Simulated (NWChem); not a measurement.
**Excited-state calculation of ZnHBr**

The run: excited-state calculation of ZnHBr, SMILES [ZnH][Br]. Method and program: TDA (SVWN5)/def2-TZVP, RKS (NWChem 7.3.0).

The geometry comes from this level: PBE0-D4/def2-TZVP.

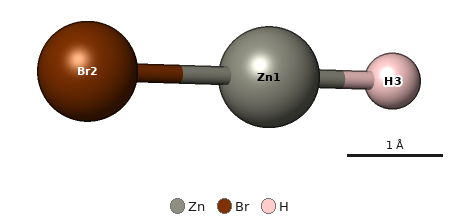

The input geometry (ball-and-stick view, seen at a tilt; atoms are numbered from 1 in the order of the input). Sticks mark near contacts. Bond lengths as drawn: Br–Zn 2.24 Å and H–Zn 1.52 Å.

### Input file
```
start brhzn
title "BrHZn"
memory total 2200 mb
charge 0
geometry noautosym nocenter noautoz
Zn   -0.193800   -0.111300   -0.118200
Br    1.589400    0.729900    0.948500
H    -1.406500   -0.683300   -0.843500
end
basis "ao basis" spherical bse
Zn library def2-TZVP
Br library def2-TZVP
H library def2-TZVP
end
dft
xc slater vwn_5
grid fine
convergence energy 1e-08
maxiter 100
mulliken
print low
end
tddft
cis
nroots 4
notriplet
end
task tddft energy
```

Launch command:
```bash
nwchem brhzn.nw > brhzn.out
```

### Output
```
Northwest Computational Chemistry Package (NWChem) 7.3.0
             --------------------------------------------------------

           Job information
           ---------------

    nwchem branch   = 7.3.0
    use scalapack   = T
    input           = brhzn.nw
    prefix          = brhzn.
    data base       = ./brhzn.db
    status          = startup
    nproc           =        1

           Memory information
           ------------------

    heap     =     72089598 doubles =      550.0 Mbytes
    stack    =     72089595 doubles =      550.0 Mbytes
    global   =    144179200 doubles =     1100.0 Mbytes (distinct from heap & stack)
    total    =    288358393 doubles =     2200.0 Mbytes
    verify   = yes
    hardfail = no

           Directory information
           ---------------------

  0 permanent = .
  0 scratch   = .

                                NWChem Input Module
                                -------------------

                                       BrHZn
                                       -----

 Scaling coordinates for geometry "geometry" by  1.889725989
 (inverse scale =  0.529177249)

                             Geometry "geometry" -> ""
                             -------------------------

 Output coordinates in angstroms (scale by  1.889725989 to convert to a.u.)

  No.       Tag          Charge          X              Y              Z
 ---- ---------------- ---------- -------------- -------------- --------------
    1 Zn                  30.0000    -0.19380000    -0.11130000    -0.11820000
    2 Br                  35.0000     1.58940000     0.72990000     0.94850000
    3 H                    1.0000    -1.40650000    -0.68330000    -0.84350000

      Atomic Mass
      -----------

      Zn                63.929100
      Br                79.916500
      H                  1.007825

 Effective nuclear repulsion energy (a.u.)     263.1942598757

            Nuclear Dipole moment (a.u.)
            ----------------------------
        X                 Y               Z
 ---------------- ---------------- ----------------
    91.4788005182    40.6748401234    54.4392262790

            XYZ format geometry
            -------------------
     3
 geometry
 Zn                   -0.19380000    -0.11130000    -0.11820000
 Br                    1.58940000     0.72990000     0.94850000
 H                    -1.40650000    -0.68330000    -0.84350000

 ==============================================================================
                                internuclear distances
 ------------------------------------------------------------------------------
       center one      |      center two      | atomic units |  angstroms
 ------------------------------------------------------------------------------
    2 Br               |   1 Zn               |     4.23622  |     2.24171
    3 H                |   1 Zn               |     2.88075  |     1.52443
 ------------------------------------------------------------------------------
                         number of included internuclear distances:          2
 ==============================================================================

 ==============================================================================
                                 internuclear angles
 ------------------------------------------------------------------------------
        center 1       |       center 2       |       center 3       |  degrees
 ------------------------------------------------------------------------------
    2 Br               |   1 Zn               |   3 H                |   180.00
 ------------------------------------------------------------------------------
                            number of included internuclear angles:          1
 ==============================================================================

                      Basis "ao basis" -> "" (spherical)
                      -----
  [basis functions not shown]

 Summary of "ao basis" -> "" (spherical)
 ------------------------------------------------------------------------------
       Tag                 Description            Shells   Functions and Types
 ---------------- ------------------------------  ------  ---------------------
 Zn                        def2-TZVP                16       48   6s5p4d1f
 Br                        def2-TZVP                16       48   6s5p4d1f
 H                         def2-TZVP                 4        6   3s1p

                                 NWChem DFT Module
                                 -----------------

                                       BrHZn

  Caching 1-el integrals
   Time after variat. SCF:      2.1

     ---------------------------------------------
      Total Density - Mulliken Population Analysis
     ---------------------------------------------

    Atom       Charge   Shell Charges
 -----------   ------   -------------------------------------------------------
    1 Zn  30    29.31   2.00  2.00  1.18  0.79  0.67  0.36  5.99  4.76  1.25  0.26  0.05  5.43  3.38  1.14  0.05  0.00
    2 Br  35    35.60   2.00  2.00  1.16  0.78  1.01  0.99  6.00  5.94  1.32  3.00  1.39  8.98  1.02 -0.01  0.02  0.00
    3 H    1     1.09   0.20  0.54  0.34  0.01
   Time prior to 1st pass:      2.1

           Memory utilization after 1st SCF pass:
           Heap Space remaining (MW):       37.05            37049158
          Stack Space remaining (MW):       72.09            72088932

   convergence    iter        energy       DeltaE   RMS-Dens  Diis-err    time
 ---------------- ----- ----------------- --------- --------- ---------  ------
 d= 0,ls=0.0,diis     1  -4347.6894368194 -4.61D+03  1.13D-02  2.22D+00     4.4
 d= 0,ls=0.0,diis     2  -4347.6696699575  1.98D-02  9.68D-03  8.55D-01     6.8
 d= 0,ls=0.0,diis     3  -4347.6983859554 -2.87D-02  4.75D-03  5.51D-01     9.1
 d= 0,ls=0.0,diis     4  -4347.7619885947 -6.36D-02  5.06D-04  1.21D-03    11.5
 d= 0,ls=0.0,diis     5  -4347.7620577430 -6.91D-05  1.47D-04  1.42D-03    13.8
  Resetting Diis
 d= 0,ls=0.0,diis     6  -4347.7621294911 -7.17D-05  7.17D-05  1.25D-04    16.2
 d= 0,ls=0.0,diis     7  -4347.7621370592 -7.57D-06  4.66D-05  1.82D-05    18.6
 d= 0,ls=0.0,diis     8  -4347.7621331224  3.94D-06  2.71D-05  1.08D-04    20.9
 d= 0,ls=0.0,diis     9  -4347.7621382166 -5.09D-06  6.47D-06  1.55D-06    23.3
 d= 0,ls=0.0,diis    10  -4347.7621383510 -1.34D-07  1.06D-06  9.59D-09    25.7
 d= 0,ls=0.0,diis    11  -4347.7621383523 -1.30D-09  3.11D-07  1.92D-09    28.0

         Total DFT energy =    -4347.762138352294
      One electron energy =    -6588.927256059693
           Coulomb energy =     2134.248656110489
    Exchange-Corr. energy =     -156.277798278743
 Nuclear repulsion energy =      263.194259875654

 Numeric. integr. density =       66.000001365634

     Total iterative time =     26.0s

     ---------------------------------------------
      Total Density - Mulliken Population Analysis
     ---------------------------------------------

    Atom       Charge   Shell Charges
 -----------   ------   -------------------------------------------------------
    1 Zn  30    29.81   2.00  2.00  1.19  0.78  0.98  0.23  5.98  4.80  1.22  0.52  0.08  5.41  3.15  1.33  0.12  0.00
    2 Br  35    35.23   2.00  2.01  1.15  0.79  1.10  0.89  6.00  5.91  1.41  2.58  1.39  8.93  1.03  0.04  0.02  0.00
    3 H    1     0.96   0.21  0.50  0.24  0.01

     -------------------------------------------
      Total Density - Lowdin Population Analysis
     -------------------------------------------

    Atom       Charge   Shell Charges
 -----------   ------   -------------------------------------------------------
    1 Zn  30    29.97   2.00  2.00  1.12  0.85  0.61  0.36  5.93  4.31  1.73  0.57  0.29  5.13  3.42  1.26  0.38  0.00
    2 Br  35    34.92   2.00  2.00  1.15  0.83  0.85  0.83  5.98  5.65  1.65  2.41  1.53  8.51  1.24  0.24  0.05  0.01
    3 H    1     1.10   0.22  0.47  0.39  0.03
                                NWChem TDDFT Module
                                -------------------

                                       BrHZn

            General Information
            -------------------
           No. of orbitals :     204
            Alpha orbitals :     102
             Beta orbitals :     102
        Alpha frozen cores :       0
         Beta frozen cores :       0
     Alpha frozen virtuals :       0
      Beta frozen virtuals :       0
         Spin multiplicity :       1
    Number of AO functions :     102
        Use of symmetry is : off
      Symmetry adaption is : off
         Schwarz screening :  0.10D-08

              XC Information
              --------------
                 Slater Exchange Functional   1.00 local
               VWN V Correlation Functional   1.00 local

             TDDFT Information
             -----------------
          Calculation type : Tamm-Dancoff TDDFT
         Wavefunction type : Restricted singlets
          No. of electrons :      66
           Alpha electrons :      33
            Beta electrons :      33
              No. of roots :       4
          Max subspacesize :    4800
            Max iterations :     100
               Target root :       1
           Target symmetry : none
      Symmetry restriction : off
                 Algorithm : Optimal
        Davidson threshold :  0.10D-03

            Memory Information
            ------------------
          Available GA space size is         144168796 doubles
          Available MA space size is         110613108 doubles
          Length of a trial vector is         2277
          Algorithm : Incore multiple tensor contraction
          Estimated peak GA usage is          33162048 doubles
          Estimated peak MA usage is              8400 doubles

    4 smallest eigenvalue differences (eV)
--------------------------------------------------------
  No. Spin  Occ  Vir  Irrep   E(Occ)    E(Vir)   E(Diff)
--------------------------------------------------------
    1    1   33   34 a        -0.268    -0.061     5.628
    2    1   32   34 a        -0.268    -0.061     5.628
    3    1   33   35 a        -0.268    -0.059     5.679
    4    1   32   35 a        -0.268    -0.059     5.679
--------------------------------------------------------

  Entering Davidson iterations

  Iter   NTrls   NConv    DeltaV     DeltaE      Time
  ----  ------  ------  ---------  ---------  ---------
    1      4       0     0.11E+00   0.10+100        9.4
    2      8       0     0.13E-01   0.27E-01        9.6
    3     12       0     0.16E-02   0.14E-03        9.4
    4     16       2     0.24E-01   0.19E-02        9.4
    5     18       3     0.86E-03   0.42E-03        9.1
    6     19       4     0.62E-04   0.57E-06        8.9
  ----  ------  ------  ---------  ---------  ---------
  Convergence criterion met

  Ground state a       -4347.762138352294 a.u.

  ----------------------------------------------------------------------------
  Root   1 singlet a              0.208682295 a.u.                5.6785 eV
  ----------------------------------------------------------------------------
     Transition Moments    X -0.00004   Y  0.00032   Z -0.00019
     Transition Moments   XX -0.00024  XY  0.00089  XZ -0.00060
     Transition Moments   YY  0.00075  YZ  0.00025  ZZ -0.00053
     Dipole Oscillator Strength                    0.0000000196
     Electric Quadrupole                           0.0000000000
     Magnetic Dipole                               0.0000000000
     Total Oscillator Strength                     0.0000000196

          sigma_e =   2.1332 Angstrom
          sigma_h =   1.3190 Angstrom
         |d_h->e| =   2.1028 Angstrom
            d_exc =   3.2729 Angstrom
            d_CD1 =   2.9170 Angstrom
            d_CD2 =   0.3767 Angstrom
            d_CD3 =   5.3757 Angstrom
     Pearson C.C. =  -0.0000

     Occ.   32  a   ---  Virt.   36  a        0.70580
     Occ.   33  a   ---  Virt.   35  a       -0.70581
  ----------------------------------------------------------------------------
  Root   2 singlet a              0.211277527 a.u.                5.7492 eV
  ----------------------------------------------------------------------------
     Transition Moments    X -0.00012   Y  0.00073   Z -0.00037
     Transition Moments   XX -0.11367  XY  0.41357  XZ -0.13686
     Transition Moments   YY -0.40341  YZ -0.36855  ZZ  0.51707
     Dipole Oscillator Strength                    0.0000000968
     Electric Quadrupole                           0.0000000275
     Magnetic Dipole                               0.0000000000
     Total Oscillator Strength                     0.0000001243

          sigma_e =   2.1464 Angstrom
          sigma_h =   1.3193 Angstrom
         |d_h->e| =   2.1226 Angstrom
            d_exc =   3.2946 Angstrom
            d_CD1 =   2.9497 Angstrom
            d_CD2 =   0.3898 Angstrom
            d_CD3 =   5.4172 Angstrom
     Pearson C.C. =  -0.0003

     Occ.   32  a   ---  Virt.   35  a       -0.07853
     Occ.   32  a   ---  Virt.   36  a        0.70252
     Occ.   33  a   ---  Virt.   35  a        0.70253
     Occ.   33  a   ---  Virt.   36  a        0.07852
  ----------------------------------------------------------------------------
  Root   3 singlet a              0.211277529 a.u.                5.7492 eV
  ----------------------------------------------------------------------------
     Transition Moments    X  0.00044   Y -0.00026   Z -0.00066
     Transition Moments   XX  0.24887  XY -0.05435  XZ -0.37106
     Transition Moments   YY -0.49039  YZ  0.47560  ZZ  0.24065
     Dipole Oscillator Strength                    0.0000000968
     Electric Quadrupole                           0.0000000275
     Magnetic Dipole                               0.0000000000
     Total Oscillator Strength                     0.0000001243

          sigma_e =   2.1464 Angstrom
          sigma_h =   1.3193 Angstrom
         |d_h->e| =   2.1226 Angstrom
            d_exc =   3.2946 Angstrom
            d_CD1 =   2.9497 Angstrom
            d_CD2 =   0.3898 Angstrom
            d_CD3 =   5.4172 Angstrom
     Pearson C.C. =  -0.0003

     Occ.   32  a   ---  Virt.   35  a        0.70256
     Occ.   32  a   ---  Virt.   36  a        0.07852
     Occ.   33  a   ---  Virt.   35  a        0.07853
     Occ.   33  a   ---  Virt.   36  a       -0.70249
  ----------------------------------------------------------------------------
  Root   4 singlet a              0.213622270 a.u.                5.8130 eV
  ----------------------------------------------------------------------------
     Transition Moments    X -0.27488   Y  0.14948   Z  0.34188
     Transition Moments   XX -1.43060  XY  0.06183  XZ  0.46248
     Transition Moments   YY  0.35479  YZ  0.63995  ZZ  1.06188
     Dipole Oscillator Strength                    0.0305886798
     Electric Quadrupole                           0.0000001182
     Magnetic Dipole                               0.0000001924
     Total Oscillator Strength                     0.0305889904

          sigma_e =   2.2336 Angstrom
          sigma_h =   1.3330 Angstrom
         |d_h->e| =   1.7495 Angstrom
            d_exc =   3.1389 Angstrom
            d_CD1 =   2.6502 Angstrom
            d_CD2 =  -0.0338 Angstrom
            d_CD3 =   4.8884 Angstrom
     Pearson C.C. =  -0.0044

     Occ.   30  a   ---  Virt.   36  a        0.05497
     Occ.   32  a   ---  Virt.   34  a        0.07588
     Occ.   33  a   ---  Virt.   34  a       -0.99416

              Target root =      1
          Target symmetry = none
      Ground state energy =  -4347.762138352294
        Excitation energy =      0.208682295445

  stored tddft:energy   -4347.5534560568485

 Task  times  cpu:       83.8s     wall:       83.8s
 Total times  cpu:       83.9s     wall:       83.9s
```

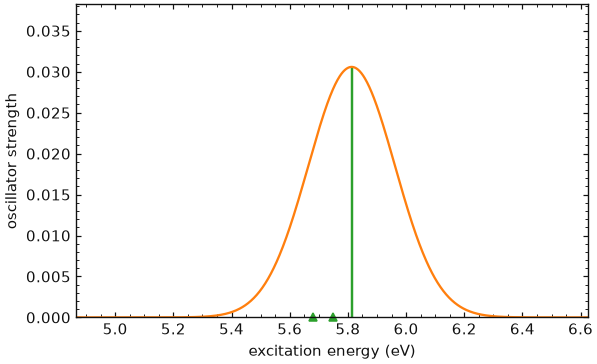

Computed excitations as sticks (degenerate states added up, dark ones marked on the axis), with a Gaussian envelope of 0.35 eV full width at half maximum, scaled to the tallest. Of the 4 states the lowest lies at 5.68 eV (f = 0.000); the strongest line is at 5.81 eV, or 213 nm (f = 0.031).

### Results in brief

| quantity | value |
| --- | --- |
| outcome | converged |
| total energy | −4347.762138 hartree |
| lowest excitation | 5.68 eV |
| hardware | 1 thread of Intel Xeon (Sapphire Rapids), 16 GiB of memory available, shared host |
| wall time | 85 s |
| peak memory | 0.12 GiB |
